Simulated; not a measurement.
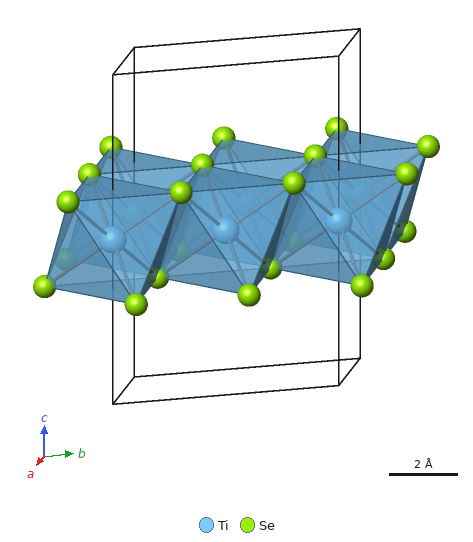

*The structure (polyhedral view of the 1 × 2 repeat of the cell, with the vacuum cut short, seen slightly off an axis; polyhedra are completed across the faces of the cell).*

**Wannier-function calculation, with input and output: TiSe2**

The run: Wannier-function calculation of TiSe2 (slab, 3 atoms in the cell). Method and program: maximally localised Wannier functions of PBE bands, plane waves, PAW, no spin polarisation.

The geometry comes from this level: r2SCAN. It belongs to a series of runs on one base structure; here: anion s p.

### Input
```yaml
crystal:
  lattice:
    - [3.5564983497, 0.0, 0.0]
    - [-1.7782491748, 3.0800179194, 0.0]
    - [0.0, 0.0, 30.4902849928]
  atoms:
    - { symbol: Ti, position: [0.0, 0.0, 0.2951759881] }
    - { symbol: Se, position: [0.3333333333, 0.6666666667, 0.3450125323] }
    - { symbol: Se, position: [0.6666666667, 0.3333333333, 0.2453394438] }
  periodic: [true, true, false]
kpoints:
  mp_grid: { grid: [6, 6, 1] }
  band_path:
    path:
      - [0, 0, 0]
      - [0.5, 0, 0]
      - [0.3333333333333, 0.3333333333333, 0]
      - [0, 0, 0]
    npoints: 10
hamiltonian:
  xc: pbe
scf:
  occupations: { method: fermi_dirac, width: 0.02 }
  n_extra_bands: 6
output:
  forces: false
  stress: false
  eigenvalues: true
  wannier:
    kmesh: [12, 12, 1]
    projections: [{ species: Se, l: s, shell: 4 }, { species: Se, l: p, shell: 4 }]
    minimise: true
    write_hr: true
    conv_tol: 1.0e-08
    max_iter: 3000
```

### File wannier.win
```
! dft wannier90 interface
! projections by site (counted from 0) and shell: 1 4S, 2 4S, 1 4P, 2 4P
! states of the run's bands (counted from 1): 15-22
! their least projectability: 0.5916
num_bands = 8
num_wann  = 8
num_iter  = 2000
conv_tol = 1e-8
conv_window = 5
guiding_centres = true
shell_list = 2 1
write_hr = true

begin unit_cell_cart
Ang
        3.556498349724461  -2.8867649276360095e-11                      0.0
      -1.7782491748372307       3.0800179193932498                      0.0
                      0.0                      0.0            30.4902849928
end unit_cell_cart

begin atoms_frac
Ti                       0.0                      0.0       0.2951759880666667
Se        0.3333333333333333       0.6666666666666666       0.3450125323166667
Se        0.6666666666666666       0.3333333333333333      0.24533944381666667
end atoms_frac

mp_grid = 12 12 1
```

Run as:
```bash
dft run input.yaml --threads 4 --pin off --max-ram 5529MiB --backend cpu --events-out ev --progress --plain --runs-dir out
```

### Log
```
scf.n_extra_bands = 6 over 22 filled bands (N_el = 44.0): the run solves 28 bands
Engine: dft, aarch64-unknown-linux-gnu
Pseudopotentials: kind: paw
Pseudopotential: Ti, paw, valence charge 12, recommended cutoff 420 eV (normal), Ti.paw
Pseudopotential: Se, paw, valence charge 16, recommended cutoff 420 eV (normal), Se.paw
Functional definition: PBE
  parameter kappa = 0.804
  parameter beta = 0.06672455060314922
  exchange = pbe_x(kappa = kappa, mu = beta*pi^2/3)
  correlation = pbe_c(beta = beta)
Crystal: 3 atoms, lattice volume = 333.993 Å³
Basis set: ecut = 420 eV, 6455 PW (Γ)
Bands: 28, of which v1, the nominal top of the filled ones, is band 22 counted from 1 (21 counted from 0)
Symmetry: 12 space group operations
Space group: P-3m1 (ITA 164), of the structure as read, at distance tolerance 6.9e-5 Å
k-points: 7 of 36
Non-local potential: Ti, projectors of the file, l = 0: 3, l = 1: 2, l = 2: 3, l = 3: 1
Non-local potential: Se, projectors of the file, l = 0: 2, l = 1: 2, l = 2: 3, l = 3: 1
PAW form: soft (Blöchl's): semilocal exchange-correlation on the pseudo side does not see the compensation charge
PAW one-centre angular grid: Ti, 590 points (default); XC on 64 Gauss nodes
PAW one-centre angular grid: Se, 590 points (default); XC on 64 Gauss nodes
Initial density: superposition of atomic densities (neutral atoms: chi_scale 0, normalization atom), corrected by the library's trained network
Initial wavefunctions: pseudopotential atomic-orbital guess
Functional: x = pbe(κ = 0.804, μ = 0.2195149727645171), c = pbe(β = 0.06672455060314922)
SCF iter   1: F=—  HF=-13441.174763 eV  |F-HF|=—  |Δ(HF+E_count)|=         —  Δρ=8.19e-4  dr2=1.98e-3  ethr=1.77e-3  ⟨swp⟩=12.9  Hψ=1166  notcnv=0
preconditioner: auto → LDOS  [insulator: Δε(μ)=0.137 eV  Ē_g=7.697 eV  σ=0.020 eV  W_gap=0.66  n_scr=18 (ndim 8)  ℏωp=8.1 eV  f_vac=0.778  D(μ)=1.90/eV (n_scr^D=8)  ε∞_Penn≈2.1  β→1.0]
SCF iter   2: F=—  HF=-13441.172302 eV  |F-HF|=—  |Δ(HF+E_count)|=   2.46e-3  Δρ=3.46e-4  dr2=5.28e-4  ethr=4.49e-6  ⟨swp⟩=3.9  Hψ=578  notcnv=0  defer=6
SCF iter   3: F=—  HF=-13441.172253 eV  |F-HF|=—  |Δ(HF+E_count)|=   4.98e-5  Δρ=1.74e-4  dr2=1.12e-4  ethr=1.20e-6  ⟨swp⟩=3.9  Hψ=416  notcnv=0  defer=6
SCF iter   4: F=—  HF=-13441.172249 eV  |F-HF|=—  |Δ(HF+E_count)|=   3.98e-6  Δρ=4.12e-5  dr2=5.89e-6  ethr=2.54e-7  ⟨swp⟩=3.6  Hψ=421  notcnv=0  defer=6
SCF iter   5: F=—  HF=-13441.172306 eV  |F-HF|=—  |Δ(HF+E_count)|=   5.75e-5  Δρ=1.09e-5  dr2=2.82e-7  ethr=1.34e-8  ⟨swp⟩=2.4  Hψ=307  notcnv=0  defer=6
SCF iter   6: F=—  HF=-13441.172307 eV  |F-HF|=—  |Δ(HF+E_count)|=   1.14e-6  Δρ=4.19e-6  dr2=1.28e-7  ethr=2.27e-10  ⟨swp⟩=12.1  Hψ=787  notcnv=0
SCF iter   7: F=-13441.172307 eV  HF=-13441.172307 eV  |F-HF|=2.34e-9  |Δ(HF+E_count)|=   4.08e-8  Δρ=9.06e-7  dr2=3.33e-9  ethr=2.27e-10  ⟨swp⟩=3.7  Hψ=452  notcnv=0
SCF 1 converged in 7 iterations: F = -13441.172307 eV  dr2 = 3.33e-9
  greatest PAW one-centre occupation: 1.000 electrons in one spin orbital (limit 2), on the Se atom at site 2 (counted from 0), in its partial waves of l = 2
```

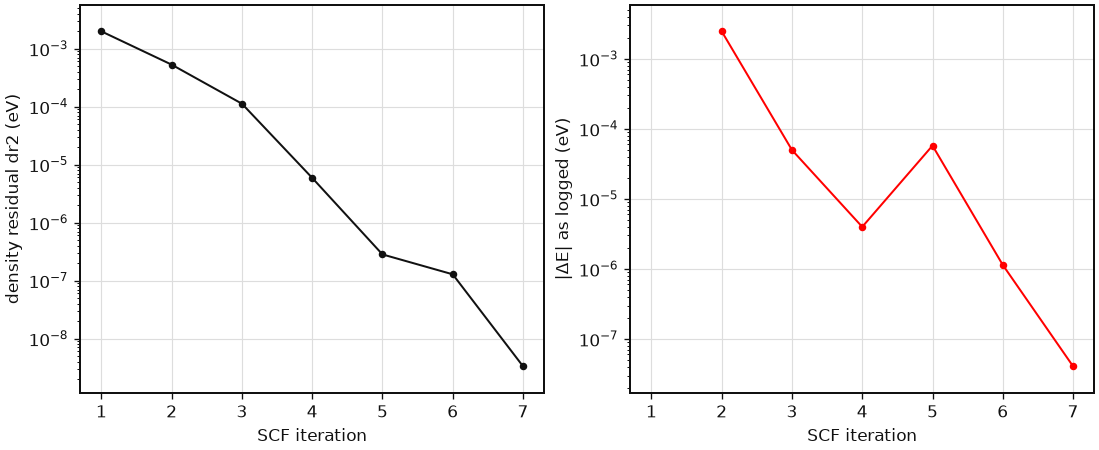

*Convergence of the self-consistent field: density residual dr2 and size of the energy change against the SCF iteration.*

The residual falls at every step.

```
NSCF: frozen V_eff on 31 k-points
NSCF: frozen V_eff on 22 k-points
WARN: eigensolver did not converge (k=0): 2 band(s) unlocked after 20 sweeps at ethr=1.26e-12 eV (storage-precision floor; scheduled 1.00e-12 eV) (lowest unlocked band 26, counted from 0; max residual 2.04e-3 eV among the unlocked bands, 2.04e-3 eV over every band; other slots of this pass that fall short are told together in one closing line; warning suppressed until the next SCF loop or pass starts)
WARN: eigensolver did not converge in 22 slots of this pass, the one above among them; of largest residual over every band (k=6): 1 band(s) unlocked (lowest unlocked band 27, counted from 0; max residual 3.70e-1 eV among the unlocked bands, 3.70e-1 eV over every band); of lowest unlocked band (k=1): band 25
the Wannier pass solved 22 of the 144 points of its mesh, and has the states at the others by symmetry: states obtained by the crystal's operations at points that were solved too leave a residual of 3.08e-13 eV (read by the count's bands and the next), within 1.11e-5 eV
SCF converged after 7 iterations
Free energy (F): -13441.172307 eV
Harris-Foulkes:  -13441.172307 eV  (|F-HF|=2.34e-9)
Internal energy: -13441.170072 eV  (E = F + TS)
E sigma→0 (E₀):  -13441.171190 eV
Entropy (-TS):   -0.002235 eV (-0.745 meV/atom)
Fermi energy:    -5.328040 eV
--- Per-component energies (eV) ---
  E_band       = -1579.909389
  E_kinetic    = 508.811155
  E_local      = -102138.263795  (includes V_loc(G=0)·N_el)
  E_nonlocal   = -1185.326312
  E_hartree    = 50642.295671
  E_xc         = -306.591573
  E_vxc        = -319.164345  (∫ρ·V_xc dr)
  E_paw        = -4868.777752  (= ΣΔE_a)
  E_vpaw       = 269.434377  (= ΣTr[D̂ρ^β])
  E_aug_tail   = -0.001087  (compensation charges beyond the density's cutoff)
  E_ewald      = 43906.683619
  E_smearing   = -0.002235  (= −TS)
  E_closure    = -0.000000  (closes the sum)
  Σ components = -13441.172307   (vs F -13441.172307, Δ=0.00e0)
--- Band table (eV; the first three rows and the last of 7) ---
  k-point 0: bands = ["-62.9964", "-52.5648", "-52.5648", "-52.5645", "-52.5645", "-52.5402", "-52.5402", "-52.5398", "-52.5398", "-52.5281", "-52.5279", "-39.2262", "-39.2089", "-39.2089", "-18.9998", "-18.0231", "-9.8090", "-7.6614", "-7.6614", "-6.6784", "-4.9632", "-4.9632", "-4.9300", "-4.9300", "-4.4833", "-1.8366", "-1.8366", "-0.7305"]
  k-point 1: bands = ["-62.9948", "-52.5646", "-52.5645", "-52.5644", "-52.5641", "-52.5404", "-52.5403", "-52.5398", "-52.5398", "-52.5279", "-52.5277", "-39.2301", "-39.2214", "-39.2137", "-18.7236", "-17.9072", "-9.4712", "-8.4564", "-7.5931", "-6.9680", "-6.2143", "-5.9587", "-4.8731", "-4.0954", "-3.9730", "-2.7475", "-2.0546", "-0.1371"]
  k-point 2: bands = ["-62.9916", "-52.5646", "-52.5642", "-52.5635", "-52.5633", "-52.5405", "-52.5405", "-52.5399", "-52.5397", "-52.5275", "-52.5273", "-39.2720", "-39.2231", "-39.2119", "-18.0730", "-17.6610", "-9.5517", "-9.0850", "-8.4058", "-7.6118", "-6.7282", "-6.4686", "-5.2054", "-3.9765", "-3.7333", "-2.3771", "-2.0552", "0.4616"]
  k-point 6: bands = ["-62.9892", "-52.5639", "-52.5636", "-52.5636", "-52.5632", "-52.5405", "-52.5405", "-52.5401", "-52.5400", "-52.5271", "-52.5271", "-39.2667", "-39.2667", "-39.2049", "-17.4706", "-17.4706", "-9.3103", "-9.2982", "-9.2982", "-7.9823", "-7.5909", "-7.5909", "-4.3096", "-3.9230", "-3.9230", "-2.4536", "-2.4536", "1.5484"]
Wannier search: line search 1 of at most 3000: gauge-dependent spread (as the search counts it) 4.6621327 Å², largest recent change 8.0e-1 Å² and fall left 3.3e-2 Å² against conv_tol 1.0e-8 Å², 0 stops escaped
```

### File wannier.spreads.toml
```
omega_i_ang2 = 15.832168023856525
omega_d_ang2 = 0.05479431625940771
omega_od_ang2 = 2.4927673570982627
omega_total_ang2 = 18.379729697214195
least_projectability = 0.5916205768445669
b_vectors_match_mmn = true
n_iter = 30
converged = true
rejected_fitted_steps = 0

[[wannier]]
r = [1.7782491765390425, 1.026672664261165, 7.130816988029034]
spread = 1.7944010992871355

[[wannier]]
r = [0.00000001618362555231384, 2.0533452769692273, 10.869183006703679]
spread = 1.7944011122909131

[[wannier]]
r = [1.7782491692207836, 1.5966597554474173, 7.967695211107361]
spread = 2.4651545541096027

[[wannier]]
r = [0.4936233406436525, 2.338338819619958, 10.032304797594673]
spread = 2.4651545594033024

[[wannier]]
r = [-0.4936233236354929, 2.338338865387724, 10.032304823667104]
spread = 2.4651545865625764

[[wannier]]
r = [-0.000000033824660486527676, 1.4833581563824008, 10.03230481004518]
spread = 2.465154592952402

[[wannier]]
r = [1.2846258476866748, 0.7416790645295793, 7.967695177408213]
spread = 2.465154594603831

[[wannier]]
r = [2.2718725054089504, 0.7416790740177173, 7.967695179323595]
spread = 2.4651545980045455

[[curvature_check]]
after_line_search = 15
omega_tilde_before_ang2 = 3.1627447117707446
krylov_steps = 49
lowest_ritz_value_ang2 = -1.3037055468136198
residual_ang2 = 6.04817719062459e-18
settled = true
first_negative_step = 3
curvature_along_ang2 = -1.2859888160942972
angle_rad = 0.7097136193924539
omega_tilde_after_ang2 = 2.894475315047837
outcome = "escaped"

[[curvature_check]]
after_line_search = 30
omega_tilde_before_ang2 = 2.5475616733576705
krylov_steps = 31
lowest_ritz_value_ang2 = 0.7428530529847398
residual_ang2 = 4.756870509622471e-9
settled = true
outcome = "no-negative-curvature"
```

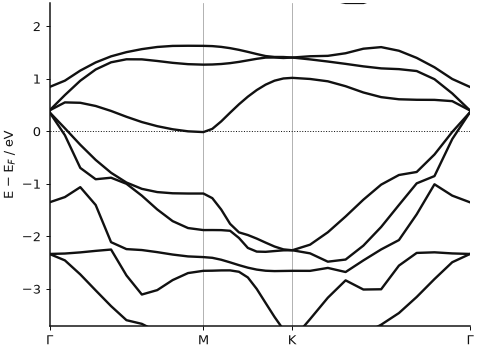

*Band structure along Γ–M–K–Γ, with energies from the Fermi level.*

Bands cross the Fermi level: a metal at this level of theory.

### Results in brief

| quantity | value |
| --- | --- |
| outcome | converged |
| electrons treated | 44 |
| free energy | −13441.1723 eV |
| total spread of the Wannier functions | 18.380 Å² |
| Fermi energy | −5.328 eV |
| band gap | none (metallic) |
| hardware | 4 threads of Arm Neoverse V2, 24 GiB of memory available, shared host |
| wall time | 6.4 s (CPU time 23 s) |
| peak memory | 0.74 GiB |

### Notes

The program warns: the eigensolver left some states unconverged.
